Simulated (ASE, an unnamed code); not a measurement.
**Twisted 2H-MoTe2/1T-TiSe2 bilayer, 21.79° (42 atoms): cheaper and dearer calculations compared**

One fixed geometry of twisted 2H-MoTe2/1T-TiSe2 bilayer, 21.79° (42 atoms) is solved on a ladder of settings. A setting counts as converged where the r.m.s. difference of forces stays under 1 % of the r.m.s. force.

Method: Kohn-Sham DFT, PBE+D3(BJ), PAW (set soft_2), plane waves, in the unnamed code.

## 1. Set-up

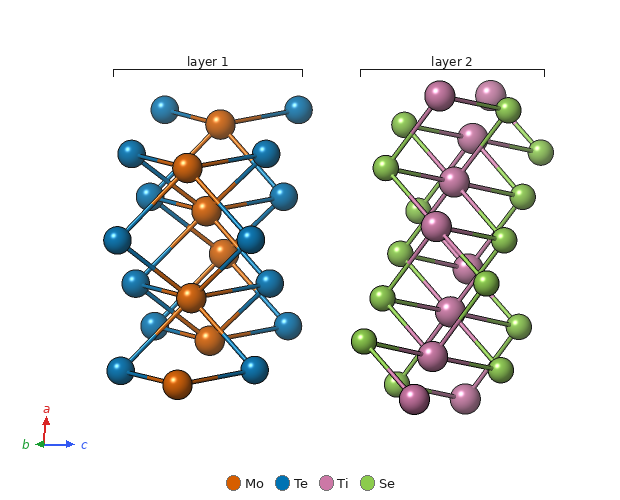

Start, viewed from the side, with the c axis across the page; molybdenum orange, tellurium blue, titanium pink, selenium green. Some periodic images of atoms are drawn too.

The cell holds 42 atoms: 7 Mo, 14 Te, 7 Ti and 14 Se. Its edges and angles: a = 9.339 Å, b = 9.339 Å, c = 26.040 Å, α = 90.0°, β = 90.0°, γ = 120.0°. It derives from Te2Mo and TiSe2. 2H-MoTe2 (a = 3.52 Å) under 1T-TiSe2 (a = 3.54 Å), bilayer, commensurate cell of 7 unit cells a layer, twist 21.79 deg, both strained to the mean lattice constant; facing planes 3.34 Å apart; 16 Å of vacuum; layers as built, displaced by a Gaussian of 0.01 Å. Regions: layer 1, 21 atoms (7 Mo and 14 Te); layer 2, 21 atoms (7 Ti and 14 Se). Vacuum lies along c.

Limits known from the start: The main run has no spin polarisation, so moments on Ti can't form in it, and no Hubbard term. Spin–orbit coupling is left out, which matters for the levels of the heavy elements.

## 2. Plane-wave single point

The first run fixes the reference, at a cutoff of 420 eV.

File input.yaml:

```yaml
crystal:
  lattice:
    - [9.3395, 0.0, 0.0]
    - [-4.66975, 8.08824, 0.0]
    - [0.0, 0.0, 26.04]
  atoms:
    - { symbol: Mo, position: [0.19184, 0.23856, 0.37627] }
    - { symbol: Te, position: [0.23984, 0.0484, 0.44597] }
    - { symbol: Te, position: [0.23944, 0.04814, 0.30784] }
    - { symbol: Mo, position: [0.33282, 0.66684, 0.37609] }
    - { symbol: Te, position: [0.38055, 0.47572, 0.44586] }
    - { symbol: Te, position: [0.38028, 0.47656, 0.30719] }
    - { symbol: Mo, position: [0.47718, 0.09773, 0.37611] }
    - { symbol: Te, position: [0.52533, 0.90806, 0.44535] }
    - { symbol: Te, position: [0.52339, 0.90698, 0.30718] }
    - { symbol: Mo, position: [0.6192, 0.52323, 0.37661] }
    - { symbol: Te, position: [0.66632, 0.33442, 0.44538] }
    - { symbol: Te, position: [0.66592, 0.33439, 0.30699] }
    - { symbol: Mo, position: [0.76192, 0.95165, 0.37569] }
    - { symbol: Te, position: [0.80819, 0.7614, 0.44594] }
    - { symbol: Te, position: [0.80796, 0.76186, 0.30667] }
    - { symbol: Mo, position: [0.90441, 0.37933, 0.37596] }
    - { symbol: Te, position: [0.95247, 0.18865, 0.4455] }
    - { symbol: Te, position: [0.9528, 0.19105, 0.30716] }
    - { symbol: Mo, position: [0.04707, 0.80867, 0.37672] }
    - { symbol: Te, position: [0.09563, 0.6193, 0.4453] }
    - { symbol: Te, position: [0.09302, 0.61736, 0.30662] }
    - { symbol: Ti, position: [0.14046, 0.71263, 0.63336] }
    - { symbol: Se, position: [0.38152, 0.90564, 0.69286] }
    - { symbol: Se, position: [0.33197, 0.66523, 0.57402] }
    - { symbol: Ti, position: [0.99951, 0.99965, 0.63334] }
    - { symbol: Se, position: [0.23746, 0.19105, 0.69258] }
    - { symbol: Se, position: [0.19042, 0.95292, 0.57371] }
    - { symbol: Ti, position: [0.28734, 0.42805, 0.63299] }
    - { symbol: Se, position: [0.52331, 0.61695, 0.69234] }
    - { symbol: Se, position: [0.47863, 0.38337, 0.57371] }
    - { symbol: Ti, position: [0.56907, 0.85682, 0.63347] }
    - { symbol: Se, position: [0.81163, 0.04944, 0.69276] }
    - { symbol: Se, position: [0.76175, 0.80843, 0.57354] }
    - { symbol: Ti, position: [0.4284, 0.14223, 0.63245] }
    - { symbol: Se, position: [0.66622, 0.33268, 0.69276] }
    - { symbol: Se, position: [0.61969, 0.09548, 0.57354] }
    - { symbol: Ti, position: [0.71531, 0.56996, 0.63308] }
    - { symbol: Se, position: [0.95208, 0.76021, 0.69292] }
    - { symbol: Se, position: [0.9037, 0.52366, 0.57409] }
    - { symbol: Ti, position: [0.85852, 0.28868, 0.63371] }
    - { symbol: Se, position: [0.09493, 0.47442, 0.6927] }
    - { symbol: Se, position: [0.04763, 0.24019, 0.57409] }
kpoints:
  mp_grid: { grid: [2, 2, 1] }
hamiltonian:
  xc: pbe
  dispersion: d3bj
scf:
  occupations: { method: gaussian, width: 0.025 }
output:
  forces: true
  populations: true
  dos:
    method: { smearing: { sigma: 0.1 } }
    de: 0.1
    projected:
      site_lists:
        Mo: [Mo]
        Se: [Se]
        Te: [Te]
        Ti: [Ti]
        layer_1: [0, 1, 2, 3, 4, 5, 6, 7, 8, 9, 10, 11, 12, 13, 14, 15, 16, 17, 18, 19, 20]
        layer_2: [21, 22, 23, 24, 25, 26, 27, 28, 29, 30, 31, 32, 33, 34, 35, 36, 37, 38, 39, 40, 41]
  eigenvalues: true
  write_density: true
  write_potential: true
  volumetric_format: npy
```

Run with:

```bash
$ dft run input.yaml --threads 4 --pin off --max-ram 8192MiB --backend cpu --events-out ev --progress --plain --runs-dir out
```

Numbers of over 12 decimals in the logs are rounded to 6 here.

The program printed:

```text
Engine: dft, aarch64-unknown-linux-gnu
Pseudopotentials: kind: paw
Pseudopotential: Mo, paw, valence charge 14, recommended cutoff 420 eV (normal), Mo.paw
Pseudopotential: Te, paw, valence charge 16, recommended cutoff 420 eV (normal), Te.paw
Pseudopotential: Ti, paw, valence charge 12, recommended cutoff 420 eV (normal), Ti.paw
Pseudopotential: Se, paw, valence charge 16, recommended cutoff 420 eV (normal), Se.paw
[... 5 lines on functional and potentials left out ...]
Crystal: 42 atoms, lattice volume = 1967.065 Å³
Basis set: ecut = 420 eV, 38463 PW (Γ), exchange–correlation on 128×128×360 points (8 copies of the dense FFT grid, shifted against one another)
Bands: 378, of which v1, the nominal top of the filled ones, is band 315 counted from 1 (314 counted from 0)
Symmetry: 1 space group operations
Space group: P1 (ITA 1), of the structure as read, at distance tolerance 1.3e-4 Å
k-points: 4
[... 9 lines on functional and potentials left out ...]
Initial density: superposition of atomic densities (neutral atoms: chi_scale 0, normalization atom), corrected by the library's trained network
Initial wavefunctions: pseudopotential atomic-orbital guess
Functional: x = pbe(κ = 0.804, μ = 0.219515), c = pbe(β = 0.066725)
SCF iter   1: F=—  HF=-226522.206069 eV  |F-HF|=—  |Δ(HF+E_count)|=         —  Δρ=3.09e-3  dr2=8.76e-1  ethr=1.77e-3  ⟨swp⟩=7.8  Hψ=5932  notcnv=0  defer=34
preconditioner: auto → LDOS  [insulator: Δε(μ)=0.351 eV  Ē_g=6.887 eV  σ=0.025 eV  W_gap=0.58  n_scr=372 (ndim 8)  ℏωp=12.9 eV  f_vac=0.489  D(μ)=30.44/eV (n_scr^D=174)  ε∞_Penn≈4.5  β→1.0]
SCF iter   2: F=—  HF=-226522.201484 eV  |F-HF|=—  |Δ(HF+E_count)|=   4.59e-3  Δρ=2.07e-3  dr2=5.67e-1  ethr=1.39e-4  ⟨swp⟩=2.0  Hψ=2149  notcnv=0  defer=223
SCF iter   3: F=—  HF=-226522.206739 eV  |F-HF|=—  |Δ(HF+E_count)|=   5.25e-3  Δρ=1.70e-3  dr2=6.72e-1  ethr=9.00e-5  ⟨swp⟩=2.0  Hψ=1860  notcnv=0  defer=223
SCF iter   4: F=—  HF=-226522.157224 eV  |F-HF|=—  |Δ(HF+E_count)|=   4.95e-2  Δρ=6.26e-4  dr2=1.29e-1  ethr=9.00e-5  ⟨swp⟩=2.0  Hψ=1650  notcnv=0  defer=223
SCF iter   5: F=—  HF=-226522.149556 eV  |F-HF|=—  |Δ(HF+E_count)|=   7.67e-3  Δρ=4.74e-4  dr2=3.62e-2  ethr=2.05e-5  ⟨swp⟩=2.0  Hψ=1605  notcnv=0  defer=223
SCF iter   6: F=—  HF=-226522.145809 eV  |F-HF|=—  |Δ(HF+E_count)|=   3.75e-3  Δρ=2.84e-4  dr2=1.67e-2  ethr=5.74e-6  ⟨swp⟩=2.0  Hψ=1990  notcnv=0  defer=223
SCF iter   7: F=—  HF=-226522.144554 eV  |F-HF|=—  |Δ(HF+E_count)|=   1.25e-3  Δρ=1.26e-4  dr2=1.74e-3  ethr=2.65e-6  ⟨swp⟩=2.0  Hψ=1621  notcnv=0  defer=223
SCF iter   8: F=—  HF=-226522.144501 eV  |F-HF|=—  |Δ(HF+E_count)|=   5.37e-5  Δρ=6.45e-5  dr2=2.54e-4  ethr=2.75e-7  ⟨swp⟩=2.2  Hψ=1593  notcnv=0  defer=223
SCF iter   9: F=—  HF=-226522.144532 eV  |F-HF|=—  |Δ(HF+E_count)|=   3.11e-5  Δρ=3.31e-5  dr2=6.34e-5  ethr=4.03e-8  ⟨swp⟩=3.0  Hψ=1763  notcnv=0  defer=223
SCF iter  10: F=—  HF=-226522.145273 eV  |F-HF|=—  |Δ(HF+E_count)|=   7.41e-4  Δρ=1.47e-5  dr2=8.06e-6  ethr=1.01e-8  ⟨swp⟩=2.8  Hψ=1715  notcnv=0  defer=223
SCF iter  11: F=—  HF=-226522.145275 eV  |F-HF|=—  |Δ(HF+E_count)|=   1.94e-6  Δρ=6.82e-6  dr2=2.07e-6  ethr=1.28e-9  ⟨swp⟩=2.5  Hψ=1714  notcnv=0  defer=223
SCF iter  12: F=—  HF=-226522.145275 eV  |F-HF|=—  |Δ(HF+E_count)|=   3.40e-7  Δρ=4.41e-6  dr2=9.33e-7  ethr=3.28e-10  ⟨swp⟩=2.0  Hψ=1683  notcnv=0  defer=223
SCF iter  13: F=—  HF=-226522.145275 eV  |F-HF|=—  |Δ(HF+E_count)|=   2.20e-7  Δρ=2.69e-6  dr2=3.53e-7  ethr=1.48e-10  ⟨swp⟩=2.0  Hψ=1616  notcnv=0  defer=223
SCF iter  14: F=-226522.145275 eV  HF=-226522.145275 eV  |F-HF|=2.56e-8  |Δ(HF+E_count)|=   1.14e-7  Δρ=1.24e-6  dr2=8.21e-8  ethr=1.59e-11  ⟨swp⟩=14.8  Hψ=11126  notcnv=0
SCF 1 converged in 14 iterations: F = -226522.145275 eV  dr2 = 8.21e-8
  greatest PAW one-centre occupation: 1.000 electrons in one spin orbital (limit 2), on the Se atom at site 26 (counted from 0), in its partial waves of l = 2
SCF converged after 14 iterations
Free energy (F): -226522.145275 eV
Harris-Foulkes:  -226522.145275 eV  (|F-HF|=2.56e-8)
Internal energy: -226522.135734 eV  (E = F + TS)
E sigma→0 (E₀):  -226522.140505 eV
Entropy (-TS):   -0.009542 eV (-0.227 meV/atom)
Fermi energy:    2.928761 eV
--- Per-component energies (eV) ---
  E_band       = -15525.136652
  E_kinetic    = 9191.486948
  E_local      = -611881.413299  (includes V_loc(G=0)·N_el)
  E_nonlocal   = -11629.730879
  E_hartree    = 304274.410845
  E_xc         = -5175.394921
  E_vxc        = -5302.098562  (∫ρ·V_xc dr)
  E_paw        = -121771.164306  (= ΣΔE_a)
  E_vpaw       = -4452.227429  (= ΣTr[D̂ρ^β])
  E_aug_tail   = -0.009734  (compensation charges beyond the density's cutoff)
  E_ewald      = 210486.691512
  E_disp       = -17.011902  (pairwise vdW)
  E_smearing   = -0.009542  (= −TS)
  E_closure    = -0.000000  (closes the sum)
  Σ components = -226522.145275   (vs F -226522.145275, Δ=0.00e0)
--- Forces (eV/Å), atoms counted from 1 ---
  atom   1  Mo    -0.15584407    -0.05282379     0.17153486
  atom   2  Te    -0.08228978     0.03638642    -0.19035959
  atom   3  Te    -0.13225827    -0.09973381    -0.24335830
  atom   4  Mo     0.02439272     0.06969642     0.07009895
  atom   5  Te    -0.07875042     0.14307781     0.00013633
  atom   6  Te     0.08530888     0.01996062    -0.08344826
  atom   7  Mo     0.05289477    -0.08366755     0.23117859
  atom   8  Te     0.00187659    -0.24565914    -0.00284683
  atom   9  Te     0.04754206    -0.11347290    -0.12728699
  atom  10  Mo    -0.19421303     0.18705604    -0.09882578
  atom  11  Te     0.18039917    -0.03643921     0.23632025
  atom  12  Te     0.10151519     0.00931014    -0.13212218
  atom  13  Mo    -0.02985701     0.03939761     0.27941423
  atom  14  Te     0.12825819    -0.00214961    -0.20972247
[...]
atom  41  Se     0.01174553     0.12925286     0.12407375
  atom  42  Se     0.11798276    -0.05369090     0.13609152
  max |Σ_I F_I| component: 1.88e-5 eV/Å
--- Band table (eV) ---
  k-point 0: bands = ["-57.7103", "-57.7025", "-57.6990", "-57.6970", [... 362 levels ...], "6.3212", "6.3414", "6.3532", "6.3764", "6.4000", "6.4133", "6.5709", "6.5740", "6.5863", "6.6552", "6.6642", "6.6762"]
[...]
--- Löwdin populations: 42 sites ---
  site symbol       q [e]
     0     Mo     14.0499
     1     Te     15.8514
     2     Te     15.8680
[...]
41     Se     16.3056
  spilling = 0.003872 (of n_electrons = 630.000000)
```

It took 2.4 min on 4 threads of Arm Neoverse V2, shared host; peak memory 5.4 GiB.

The program notes that it cut back its work space to fit the memory limit.

Numbers from this run:

```
free energy                             : -226522.1453 eV
free energy per atom                    : -5393.3844 eV/atom
SCF cycles                              : 14
r.m.s. force component                  : 0.1195 eV/Å
longest force                           : 0.381 eV/Å
Fermi energy                            : 2.929 eV
levels partly filled by over 2 per cent : 3
spilling of the projection              : 0.003872
```

The r.m.s. force component of 0.12 eV/Å sets the scale for the differences below.

## 3. Functional revPBE+D3(BJ)

This functional strengthens the gradient correction of exchange, which tends to weaken binding against PBE. Besides, the parameters of the dispersion term change with the functional.

This step: Kohn-Sham DFT, revPBE+D3(BJ), PAW (set soft_2), plane waves (unnamed code).

input.yaml, as its differences from that of step 2:

```diff
@@ -10,3 +10,3 @@
 hamiltonian:
-  xc: pbe
+  xc: revpbe
   dispersion: d3bj
@@ -16,3 +16,3 @@
   forces: true
-  populations: true
+  populations: intrinsic
   dos:
@@ -29,4 +29 @@
   eigenvalues: true
-  write_density: true
-  write_potential: true
-  volumetric_format: npy
```

The program printed:

```text
[...]
Crystal: 42 atoms, lattice volume = 1967.065 Å³
Basis set: ecut = 420 eV, 38463 PW (Γ), exchange–correlation on 128×128×360 points (8 copies of the dense FFT grid, shifted against one another)
Bands: 378, of which v1, the nominal top of the filled ones, is band 315 counted from 1 (314 counted from 0)
Symmetry: 1 space group operations
[...]
k-points: 4
[...]
SCF iter   1: F=—  HF=-226743.250156 eV  |F-HF|=—  |Δ(HF+E_count)|=         —  Δρ=3.28e-3  dr2=9.93e-1  ethr=1.77e-3  ⟨swp⟩=7.5  Hψ=5800  notcnv=0  defer=40
[...]
SCF iter  14: F=—  HF=-226743.196387 eV  |F-HF|=—  |Δ(HF+E_count)|=   8.18e-8  Δρ=1.69e-6  dr2=1.69e-7  ethr=6.48e-11  ⟨swp⟩=2.0  Hψ=1813  notcnv=0  defer=223
SCF iter  15: F=-226743.196387 eV  HF=-226743.196387 eV  |F-HF|=4.63e-8  |Δ(HF+E_count)|=   4.54e-9  Δρ=8.92e-7  dr2=3.24e-8  ethr=1.59e-11  ⟨swp⟩=12.2  Hψ=6266  notcnv=0
SCF 1 converged in 15 iterations: F = -226743.196387 eV  dr2 = 3.24e-8
[...]
SCF converged after 15 iterations
Free energy (F): -226743.196387 eV
[...]
Internal energy: -226743.186849 eV  (E = F + TS)
E sigma→0 (E₀):  -226743.191618 eV
Entropy (-TS):   -0.009538 eV (-0.227 meV/atom)
Fermi energy:    3.021336 eV
[...]
Σ components = -226743.196387   (vs F -226743.196387, Δ=0.00e0)
--- Forces (eV/Å), atoms counted from 1 ---
  atom   1  Mo    -0.15637638    -0.05381206     0.20952673
  atom   2  Te    -0.08267513     0.04277787    -0.13585829
  atom   3  Te    -0.13410592    -0.10110456    -0.22465628
  atom   4  Mo     0.02544145     0.07045131     0.10740756
[...]
atom  42  Se     0.12362269    -0.05344638     0.05132302
  max |Σ_I F_I| component: 3.66e-5 eV/Å
--- Band table (eV) ---
[...]
--- intrinsic populations: 42 sites ---
  site symbol       q [e]
     0     Mo     14.1400
     1     Te     15.9041
     2     Te     15.9210
[...]
41     Se     16.3668
  spilling = 0.000000 (of n_electrons = 630.000000)
```

Run time: 2.4 min. Hardware: 4 threads; peak memory 5.5 GiB; 9 min of CPU time.

Forces differ from the reference by 30 meV/Å r.m.s., 25 % of their size.

## 4. Accuracy high

The program's preset is set to high. The cutoff stays at 420 eV, so this doesn't test the plane-wave basis.

This step: Kohn-Sham DFT, PBE+D3(BJ), PAW (set soft_2), plane waves (unnamed code).

input.yaml, as its differences from that of step 3:

```diff
@@ -10,3 +10,3 @@
 hamiltonian:
-  xc: revpbe
+  xc: pbe
   dispersion: d3bj
@@ -16,5 +16,5 @@
   forces: true
-  populations: intrinsic
+  populations: true
   dos:
-    method: { smearing: { sigma: 0.1 } }
+    method: { smearing: { sigma: 0.15 } }
     de: 0.1
@@ -29 +29,2 @@
   eigenvalues: true
+accuracy: high
```

The program printed:

```text
[...]
Crystal: 42 atoms, lattice volume = 1967.065 Å³
Basis set: ecut = 420 eV, 38463 PW (Γ), exchange–correlation on 144×144×400 points (8 copies of the dense FFT grid, shifted against one another)
Bands: 378, of which v1, the nominal top of the filled ones, is band 315 counted from 1 (314 counted from 0)
Symmetry: 1 space group operations
[...]
k-points: 4
[...]
SCF iter   1: F=—  HF=-226522.207119 eV  |F-HF|=—  |Δ(HF+E_count)|=         —  Δρ=3.09e-3  dr2=8.76e-1  ethr=1.77e-3  ⟨swp⟩=7.8  Hψ=5932  notcnv=0  defer=34
[...]
SCF iter  13: F=—  HF=-226522.145275 eV  |F-HF|=—  |Δ(HF+E_count)|=   1.70e-7  Δρ=2.68e-6  dr2=3.50e-7  ethr=1.47e-10  ⟨swp⟩=2.0  Hψ=1692  notcnv=0  defer=223
SCF iter  14: F=-226522.145275 eV  HF=-226522.145276 eV  |F-HF|=3.58e-8  |Δ(HF+E_count)|=   9.55e-8  Δρ=1.24e-6  dr2=8.37e-8  ethr=1.59e-11  ⟨swp⟩=11.2  Hψ=7000  notcnv=0
SCF 1 converged in 14 iterations: F = -226522.145275 eV  dr2 = 8.37e-8
[...]
SCF converged after 14 iterations
Free energy (F): -226522.145275 eV
[...]
Internal energy: -226522.135734 eV  (E = F + TS)
E sigma→0 (E₀):  -226522.140505 eV
Entropy (-TS):   -0.009542 eV (-0.227 meV/atom)
Fermi energy:    2.928760 eV
[...]
Σ components = -226522.145275   (vs F -226522.145275, Δ=0.00e0)
--- Forces (eV/Å), atoms counted from 1 ---
  atom   1  Mo    -0.15584260    -0.05282434     0.17153043
  atom   2  Te    -0.08228957     0.03638585    -0.19035903
  atom   3  Te    -0.13225815    -0.09973460    -0.24335880
  atom   4  Mo     0.02439290     0.06969788     0.07010027
[...]
atom  42  Se     0.11798262    -0.05369072     0.13609226
  max |Σ_I F_I| component: 1.68e-5 eV/Å
--- Band table (eV) ---
[...]
--- Löwdin populations: 42 sites ---
  site symbol       q [e]
     0     Mo     14.0499
     1     Te     15.8514
     2     Te     15.8680
[...]
41     Se     16.3056
  spilling = 0.003872 (of n_electrons = 630.000000)
```

Wall time 2.2 min (4 threads); peak memory 5.6 GiB.

Forces differ from the reference by 0.002 meV/Å r.m.s., 0.0014 % of their size.

## 5. Cutoff 250 eV

The basis is cut, and this run measures the price in accuracy. It goes from 420 to 250 eV.

input.yaml, as its differences from that of step 4:

```diff
@@ -16,3 +16,3 @@
   forces: true
-  populations: true
+  populations: intrinsic
   dos:
@@ -29,2 +29,3 @@
   eigenvalues: true
-accuracy: high
+basis:
+  ecutwfc: "250 eV"
```

The program printed:

```text
Warning: basis.ecutwfc = 250 eV is below the records' recommended 420 eV, and the density's cutoff is lower with it unless basis.ecutrho_ratio is high enough to keep the records' density cutoff: compare with a run at a higher cutoff
[...]
Crystal: 42 atoms, lattice volume = 1967.065 Å³
Basis set: ecut = 250 eV, 17587 PW (Γ), exchange–correlation on 100×100×270 points (8 copies of the dense FFT grid, shifted against one another)
Bands: 378, of which v1, the nominal top of the filled ones, is band 315 counted from 1 (314 counted from 0)
Symmetry: 1 space group operations
[...]
k-points: 4
[...]
SCF iter   1: F=—  HF=-226495.131466 eV  |F-HF|=—  |Δ(HF+E_count)|=         —  Δρ=1.12e-2  dr2=2.51e0  ethr=1.77e-3  ⟨swp⟩=7.0  Hψ=5287  notcnv=0  defer=105
[...]
SCF iter  14: F=-226493.682064 eV  HF=-226493.682064 eV  |F-HF|=7.63e-8  |Δ(HF+E_count)|=   4.56e-7  Δρ=1.28e-6  dr2=8.45e-8  ethr=1.59e-11  ⟨swp⟩=12.2  Hψ=6536  notcnv=0
SCF 1 converged in 14 iterations: F = -226493.682064 eV  dr2 = 8.45e-8
[...]
SCF converged after 14 iterations
Free energy (F): -226493.682064 eV
[...]
Internal energy: -226493.672526 eV  (E = F + TS)
E sigma→0 (E₀):  -226493.677295 eV
Entropy (-TS):   -0.009538 eV (-0.227 meV/atom)
Fermi energy:    2.903353 eV
[...]
--- Forces (eV/Å), atoms counted from 1 ---
  atom   1  Mo    -0.15804975    -0.05385689     0.16499333
  atom   2  Te    -0.07536650     0.03626946    -0.07724118
  atom   3  Te    -0.12042026    -0.09110293    -0.32469301
  atom   4  Mo     0.02577852     0.06763774     0.06728044
  atom   5  Te    -0.07245872     0.13257574     0.09674670
  atom   6  Te     0.08085064     0.01791205    -0.17388593
  atom   7  Mo     0.05332858    -0.09501278     0.22103839
  atom   8  Te     0.00093534    -0.22631629     0.09306958
  atom   9  Te     0.04250541    -0.10368445    -0.21655614
  atom  10  Mo    -0.18617259     0.18302822    -0.08892568
  atom  11  Te     0.16646945    -0.03479118     0.31226373
  atom  12  Te     0.09469559     0.00815574    -0.21689299
  atom  13  Mo    -0.02746823     0.03632345     0.26579043
  atom  14  Te     0.11976646    -0.00281896    -0.09680819
[...]
atom  41  Se     0.00674698     0.12579033     0.06015440
  atom  42  Se     0.11497556    -0.05286598     0.18413488
  max |Σ_I F_I| component: 1.05e-5 eV/Å
--- Band table (eV) ---
[...]
--- intrinsic populations: 42 sites ---
  site symbol       q [e]
     0     Mo     14.1372
     1     Te     15.9044
     2     Te     15.9225
[...]
41     Se     16.3576
  spilling = -0.000000 (of n_electrons = 630.000000)
```

The job ended after 60 s (4 threads; peak memory 5.8 GiB; 3.9 min of CPU time).

The program notes that the cutoff lies under the one recommended for these potentials.

Forces differ from the reference by 38 meV/Å r.m.s., 32 % of their size, far over a tolerance of 1 %; the energy by +678 meV/atom. The setting is coarser than the default on purpose.

[end of part 1 of 2]

[Logs are printed without paths, hosts, clocks, repeated set-up lines and the standing remarks that a program may print on its own settings, such as how far it seeks lower states.]

[Hosts, paths, dates, database ids (printed as entryN), source tags and the programs' standing remarks are cut or masked in the printed files.]
